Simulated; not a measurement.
# Run report: YRh₂Si₂, single-point calculation

The run: single-point calculation of YRh₂Si₂ (I4/mmm, 5 atoms in the cell). Method and program: DFT PBEsol, scalar-relativistic, plane waves, PAW, no spin polarisation.

It belongs to a series of runs on one base structure; here: states of the whole zone by energy, transport at constant relaxation time. Figures and captions count atoms from 1; the log counts them from 0 in places.

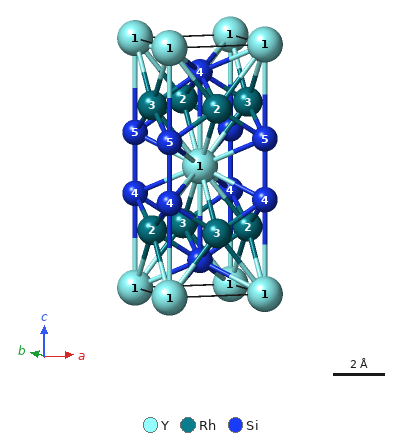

*The structure (ball-and-stick view of the cell 2 times as large as that of the calculation, set on its symmetry axes, seen slightly off an axis; atoms are numbered from 1 in the order of the input).*

## Summary

| quantity | value |
| --- | --- |
| outcome | converged |
| space group (tolerance 0.01 Å) | I4/mmm (139) |
| electrons treated | 53 |
| free energy | −17721.4600 eV |
| Fermi energy | 15.175 eV |
| gap on the k-point mesh | none (metallic) |
| pressure | −1.55 GPa |
| largest force (length of the vector) | 0.001 eV/Å |
| hardware | 8 threads of Arm Neoverse V1, 112 GiB of memory available, shared host |
| wall time | 4 min (CPU time 31 min) |
| peak memory | 1.5 GiB |

## Input
```yaml
crystal:
  lattice:
    - [-2.0116873742, 2.0116873742, 4.978828053]
    - [2.0116873742, -2.0116873742, 4.978828053]
    - [2.0116873742, 2.0116873742, -4.978828053]
  atoms:
    - { symbol: "Y", position: [0.0, 0.0, 0.0] }
    - { symbol: Rh, position: [0.75, 0.25, 0.5] }
    - { symbol: Rh, position: [0.25, 0.75, 0.5] }
    - { symbol: Si, position: [0.3778435626, 0.3778435626, 0.0] }
    - { symbol: Si, position: [0.6221564374, 0.6221564374, 0.0] }
basis:
  ecutwfc: 420
  ecutrho_ratio: 4
kpoints:
  mp_grid: { grid: [10, 10, 10] }
hamiltonian:
  xc: pbesol
scf:
  occupations: { method: gaussian, width: 0.05 }
output:
  forces: true
  stress: true
  eigenvalues: true
  states_by_energy: { minimum_broadening: 0.05 }
```

Command:
```bash
dft run input.yaml --threads 8 --pin off --max-ram 15360MiB --backend cpu --events-out ev --progress --plain --runs-dir out
```

## The program's output
```
basis.fft_grid_basis auto: the FFT boxes are laid along the combinations [[1, 0, 1], [0, 1, 1], [0, 0, 1]] of the cell's own vectors, 4.023, 4.023 and 5.734 Å long. The dense box has 27×27×40 points. Along the cell's own vectors, as sized, it would have 40×40×40, 2.19 times as many. Of the 16 symmetry operations that the crystal satisfies within crystal.symmetry.tolerance (time reversal apart; of a slab, those that keep its plane) the dense box along the cell's own vectors carries 16, and the one as laid loses 12 of those. basis.fft_grid_basis: typed keeps the cell's own vectors: state it where this run's energies or levels are differenced outside the engine with another run's, or held beside a run that keeps those vectors.
Engine: dft, aarch64-unknown-linux-gnu
Pseudopotentials: kind: paw
Pseudopotential: Y, paw, valence charge 11, recommended cutoff 420 eV (normal), Y.paw
Pseudopotential: Rh, paw, valence charge 17, recommended cutoff 420 eV (normal), Rh.paw
Pseudopotential: Si, paw, valence charge 4, recommended cutoff 420 eV (normal), Si.paw
Functional definition: PBEsol
  exchange = pbesol_x
  correlation = pbesol_c
Crystal: 5 atoms, lattice volume = 80.595 Å³
Basis set: ecut = 420 eV, 1621 PW (Γ), FFT grids on a1+a3, a2+a3, a3, exchange–correlation on 54×54×80 points (8 copies of the dense FFT grid, shifted against one another)
Bands: 32, of which v1, the nominal top of the filled ones, is band 27 counted from 1 (26 counted from 0)
Symmetry: 16 space group operations
Space group: I4/mmm (ITA 139), of the structure as read, at distance tolerance 4.3e-5 Å
k-points: 102 of 1000
Non-local potential: Y, projectors of the file, l = 0: 3, l = 1: 2, l = 2: 2, l = 3: 1
Non-local potential: Rh, projectors of the file, l = 0: 3, l = 1: 2, l = 2: 2, l = 3: 1
Non-local potential: Si, projectors of the file, l = 0: 2, l = 1: 2, l = 2: 2
PAW form: soft (Blöchl's): semilocal exchange-correlation on the pseudo side does not see the compensation charge
PAW frozen core: Y, regenerated for the run's functional, and the local potential with it (the file was generated under x = pbe(κ = 0.804, μ = 0.2195149727645171), c = pbe(β = 0.06672455060314922))
PAW frozen core: Rh, regenerated for the run's functional, and the local potential with it (the file was generated under x = pbe(κ = 0.804, μ = 0.2195149727645171), c = pbe(β = 0.06672455060314922))
PAW frozen core: Si, regenerated for the run's functional, and the local potential with it (the file was generated under x = pbe(κ = 0.804, μ = 0.2195149727645171), c = pbe(β = 0.06672455060314922))
PAW one-centre angular grid: Y, 590 points (default); XC on 64 Gauss nodes
PAW one-centre angular grid: Rh, 590 points (default); XC on 64 Gauss nodes
PAW one-centre angular grid: Si, 110 points (default); XC on 64 Gauss nodes
Initial density: superposition of atomic densities (neutral atoms: chi_scale 0, normalization atom), corrected by the library's trained network
Initial wavefunctions: pseudopotential atomic-orbital guess
Functional: x = pbesol(κ = 0.804, μ = 0.12345679012345678), c = pbesol(β = 0.046)
SCF iter   1: F=—  HF=-17721.466411 eV  |F-HF|=—  |Δ(HF+E_count)|=         —  Δρ=6.39e-3  dr2=4.08e-2  ethr=1.77e-3  ⟨swp⟩=5.8  Hψ=13161  notcnv=0
preconditioner: auto → Kerker (q_TF=auto, 2.544 Å⁻¹)  [metal: Δε(μ)=0.011 eV  Ē_g=9.555 eV  σ=0.050 eV  W_gap=0.12  n_scr=32 (ndim 8)  ℏωp=24.5 eV  f_vac=0.000  D(μ)=2.59/eV (n_scr^D=14)]
SCF iter   2: F=—  HF=-17721.461704 eV  |F-HF|=—  |Δ(HF+E_count)|=   4.71e-3  Δρ=2.70e-3  dr2=8.74e-3  ethr=7.69e-5  ⟨swp⟩=1.7  Hψ=4237  notcnv=0  defer=3
SCF iter   3: F=—  HF=-17721.460249 eV  |F-HF|=—  |Δ(HF+E_count)|=   1.45e-3  Δρ=7.15e-4  dr2=8.26e-4  ethr=1.65e-5  ⟨swp⟩=2.0  Hψ=4017  notcnv=0  defer=3
SCF iter   4: F=—  HF=-17721.460035 eV  |F-HF|=—  |Δ(HF+E_count)|=   2.14e-4  Δρ=2.32e-4  dr2=7.99e-5  ethr=1.56e-6  ⟨swp⟩=2.0  Hψ=4607  notcnv=0  defer=4
SCF iter   5: F=—  HF=-17721.460026 eV  |F-HF|=—  |Δ(HF+E_count)|=   9.17e-6  Δρ=5.20e-5  dr2=2.21e-6  ethr=1.51e-7  ⟨swp⟩=2.0  Hψ=3950  notcnv=0  defer=7
SCF iter   6: F=—  HF=-17721.460026 eV  |F-HF|=—  |Δ(HF+E_count)|=   4.72e-7  Δρ=9.17e-6  dr2=1.04e-7  ethr=4.17e-9  ⟨swp⟩=2.0  Hψ=4588  notcnv=0  defer=8
SCF iter   7: F=-17721.460026 eV  HF=-17721.460026 eV  |F-HF|=2.72e-9  |Δ(HF+E_count)|=   1.26e-8  Δρ=2.34e-6  dr2=4.63e-9  ethr=1.89e-10  ⟨swp⟩=8.1  Hψ=12813  notcnv=0
SCF 1 converged in 7 iterations: F = -17721.460026 eV  dr2 = 4.63e-9
  greatest PAW one-centre occupation: 1.000 electrons in one spin orbital (limit 2), on the Rh atom at site 2 (counted from 0), in its partial waves of l = 0
```

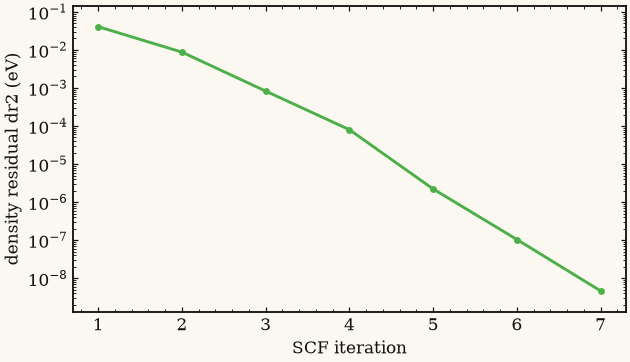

*Convergence of the self-consistent field: density residual dr2 against the SCF iteration.*

The residual falls at every step.

```
NSCF: frozen V_eff on 8 k-points
SCF converged after 7 iterations
Free energy (F): -17721.460026 eV
Harris-Foulkes:  -17721.460026 eV  (|F-HF|=2.72e-9)
Internal energy: -17721.456566 eV  (E = F + TS)
E sigma→0 (E₀):  -17721.458296 eV
Entropy (-TS):   -0.003460 eV (-0.692 meV/atom)
Fermi energy:    15.174561 eV
--- Per-component energies (eV) ---
  E_band       = -404.149167
  E_kinetic    = 1544.403037
  E_local      = -5471.952082  (includes V_loc(G=0)·N_el)
  E_nonlocal   = 813.435551
  E_hartree    = 2085.058122
  E_xc         = -728.753034
  E_vxc        = -856.286756  (∫ρ·V_xc dr)
  E_paw        = -10819.455062  (= ΣΔE_a)
  E_vpaw       = -603.865030  (= ΣTr[D̂ρ^β])
  E_aug_tail   = 0.001749  (compensation charges beyond the density's cutoff)
  E_ewald      = -5144.959139
  E_core_change = 0.764294  (= ΣΔE_core)
  E_smearing   = -0.003460  (= −TS)
  E_closure    = 0.000000  (closes the sum)
  Σ components = -17721.460026   (vs F -17721.460026, Δ=0.00e0)
--- Forces (eV/Å), atoms counted from 1 ---
  atom   1  Y     -0.00000000     0.00000000    -0.00000000
  atom   2  Rh     0.00000000     0.00000000     0.00000000
  atom   3  Rh    -0.00000000    -0.00000000     0.00000000
  atom   4  Si     0.00000000    -0.00000000    -0.00092374
  atom   5  Si     0.00000000     0.00000000     0.00092374
  max |Σ_I F_I| component: 3.99e-17 eV/Å
--- Stress (GPa, compression-positive) ---
       -1.539208       0.000000      -0.000000
        0.000000      -1.539208      -0.000000
        0.000000      -0.000000      -1.581119
  P = ⅓ Tr σ = -1.5532 GPa (-15.532 kbar)
--- Band table (eV; the first three rows and the last of 102) ---
  k-point 0: bands = ["-63.5355", "-63.4976", "-31.6147", "-31.6147", "-31.4128", "-31.4064", "-31.4064", "-31.3640", "-27.0841", "-7.1472", "-7.1172", "-7.1172", "4.2928", "7.3016", "8.7917", "10.3294", "10.3713", "10.3713", "11.9985", "12.6507", "12.6507", "13.0559", "13.3498", "13.9382", "14.3574", "14.3574", "14.6884", "15.2307", "17.4354", "17.4354", "17.9444", "19.1168"]
  k-point 1: bands = ["-63.5337", "-63.4994", "-31.6174", "-31.5931", "-31.4294", "-31.4104", "-31.4045", "-31.3662", "-27.0829", "-7.1451", "-7.1306", "-7.1269", "4.4743", "7.3681", "8.9748", "10.0891", "10.4920", "10.5527", "11.6460", "12.4151", "12.9539", "13.0258", "13.3241", "13.7416", "13.7794", "14.3419", "14.5921", "15.5779", "16.2332", "17.8365", "18.5598", "19.3512"]
  k-point 2: bands = ["-63.5289", "-63.5041", "-31.6245", "-31.5363", "-31.4891", "-31.4040", "-31.3993", "-31.3721", "-27.0800", "-7.1626", "-7.1524", "-7.1398", "4.9448", "7.5341", "9.2837", "9.8680", "10.8257", "10.9102", "11.2984", "11.5268", "12.7609", "13.0656", "13.2610", "13.3129", "13.3544", "14.2836", "14.4114", "15.5036", "15.8747", "18.7319", "18.8536", "19.4568"]
  k-point 101: bands = ["-63.5355", "-63.4976", "-31.6147", "-31.6147", "-31.4138", "-31.4064", "-31.4064", "-31.3639", "-27.0821", "-7.1666", "-7.1148", "-7.1148", "5.3584", "5.8262", "8.9998", "10.3169", "10.3169", "10.3671", "11.2222", "12.0475", "12.3128", "12.3128", "13.9655", "14.7878", "14.7878", "15.1729", "15.2306", "16.6025", "17.6019", "18.6999", "18.6999", "19.0715"]
```

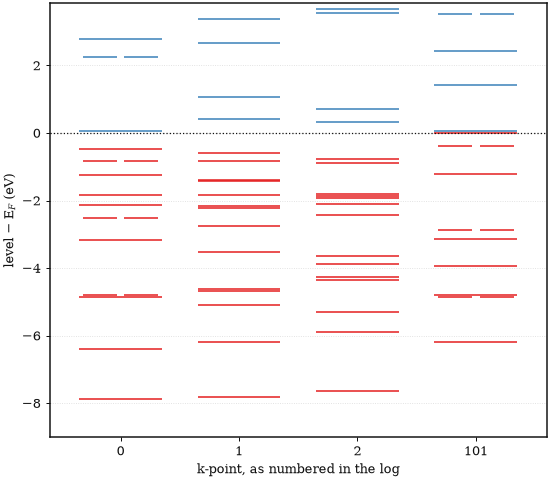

*Kohn–Sham levels near the Fermi level (dotted) at the few k-points that the log prints; levels within 0.02 eV of each other stand side by side.*

The system is metallic on the full mesh.
